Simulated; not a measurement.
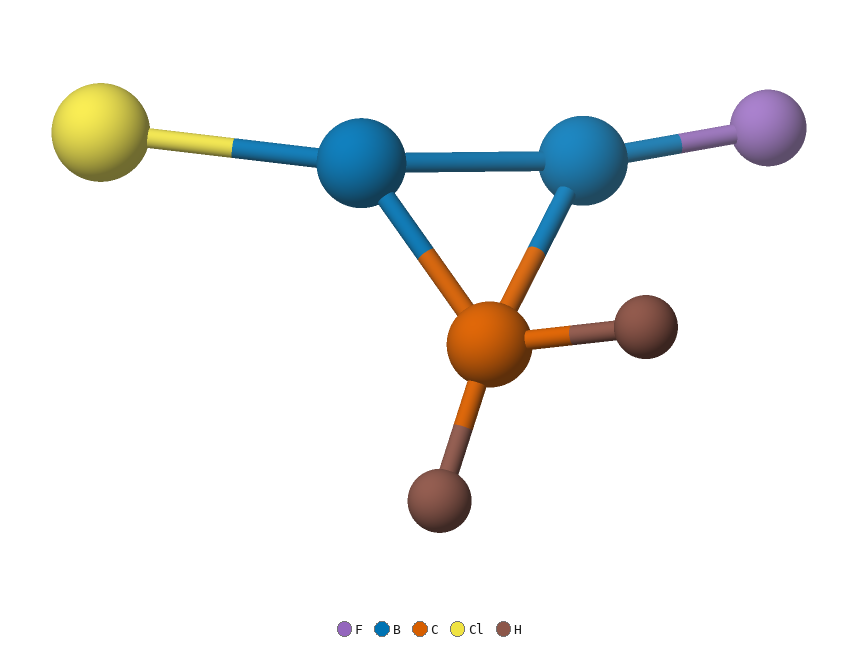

Starting geometry of the run.

Input:

```yaml
crystal:
  periodic: [false, false, false]
  atoms:
    - {symbol: F, position_ang: [-0.570929, -2.136388, 0.434292]}
    - {symbol: B, position_ang: [-0.478789, -0.918640, -0.022168]}
    - {symbol: C, position_ang: [0.553996, 0.286979, 0.354824]}
    - {symbol: B, position_ang: [-0.406615, 0.432407, -0.786587]}
    - {symbol: Cl, position_ang: [-1.163158, 1.813391, -1.503557]}
    - {symbol: H, position_ang: [0.939125, 1.068082, 1.007162]}
    - {symbol: H, position_ang: [1.187669, -0.613831, 0.470334]}
basis:
  gaussian: {orbitals: "6-31G*"}
hamiltonian: {xc: {name: r2SCAN}}
md: {timestep: 2 fs, n_steps: 20, ensemble: nve, temperature: 300, initial_velocities: maxwell_boltzmann, seed: 465}
```

It was started with:

```sh
dft run in.yaml --threads 2 --pin off --events-out ev --progress --plain --max-ram 4352MiB
```

Result (its end):

```
mean field -17657.84397798 eV, -648.9137972741 hartree, gradient 1.4e-5 eV, S^2 0.000000; 1 other end points of the search recorded, 0 dependent functions left out
the calculation of the forces begins
reference -17657.84398432 eV, -648.9137975072 hartree; 22, 22 occupied and 61, 61 virtual orbitals, 884 factors
md step    20: t =    40.00 fs  T =    95.6 K  F+E_penalty+E_count = -17657.84397798 eV  E_kin = 0.061772 eV  conserved = -17657.78220584 eV  (51 SCF iters)
Total energy: -17657.84398432 eV, -648.9137975072 hartree
Atom 0 at    -0.570143    -2.179016     0.419476 Å, force     0.305336     0.751362    -0.048093 eV/Å
Atom 1 at    -0.502727    -0.907630     0.038548 Å, force    -0.346778     0.121043    -0.379251 eV/Å
Atom 2 at     0.620581     0.239421     0.362662 Å, force    -0.944368     1.024746     0.010924 eV/Å
Atom 3 at    -0.424490     0.451895    -0.744754 Å, force    -0.165623    -1.085657    -0.159354 eV/Å
Atom 4 at    -1.175417     1.836231    -1.531691 Å, force     0.417556    -0.231313     0.474626 eV/Å
Atom 5 at     0.841642     1.168542     0.885079 Å, force     0.128481     0.222166     0.189823 eV/Å
Atom 6 at     1.356466    -0.474506     0.667950 Å, force     0.605396    -0.802347    -0.088674 eV/Å
Dipole moment:     0.316186    -0.051899     0.325719 e Å
```

The calculation finished and met its thresholds.

Timing: the run behind this (7 atoms in its input) took 52 s of wall time on 2 threads of Arm Neoverse V1. The host was shared with other jobs. The program was a development build.
